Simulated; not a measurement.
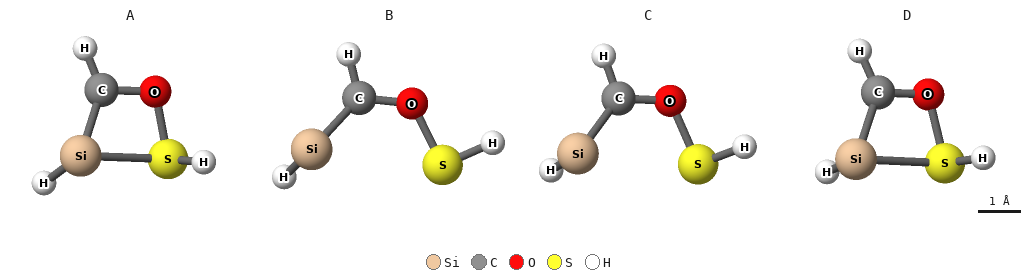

4 geometries from one relaxation of CH3OSSi (charge +1), in shuffled order. The picture is a ball-and-stick view, seen face on.

Theory: RKS PBE0-D4/def2-TZVP. Set-up: force threshold 0.005 eV/Å; at most 200 steps.

Order the frames from highest to lowest energy.

B, C, D, A. They are steps 0, 2, 5, 13, at +0.787 eV, +0.506 eV, +0.125 eV relative to the last. The atom that moves furthest after the best rigid fit is an H atom (0.99 Å). Largest moves by element: H 0.99 Å, Si 0.70 Å, S 0.58 Å, O 0.37 Å, C 0.20 Å. Near-neighbour distances that change, for instance: S–Si 3.278 → 2.383 Å, C–O 1.295 → 1.332 Å, H–Si 1.466 → 1.491 Å, C–Si 1.852 → 1.836 Å. New bonds form: S–Si (3.28 → 2.38 Å). Among the angles between lasting bonds that change: C–O–S 122.5° → 102.9°, Si–C–H 121.4° → 137.1°, Si–C–O 123.4° → 108.2°. Groups turn about O–S by about 50°. After 13 geometry steps the energy has fallen by 0.787 eV. The largest force component goes from 1.1 to 0.0045 eV/Å.

Run time: the PBE0-D4/def2-TZVP relaxation behind this (7 atoms in its input) took 51 s of wall time on 2 threads of AMD EPYC 7R13. Command: `dft run in.yaml --threads 2 --pin off --events-out ev --progress --plain --max-ram 4352MiB`. The host was shared with other jobs. The program was a development build.
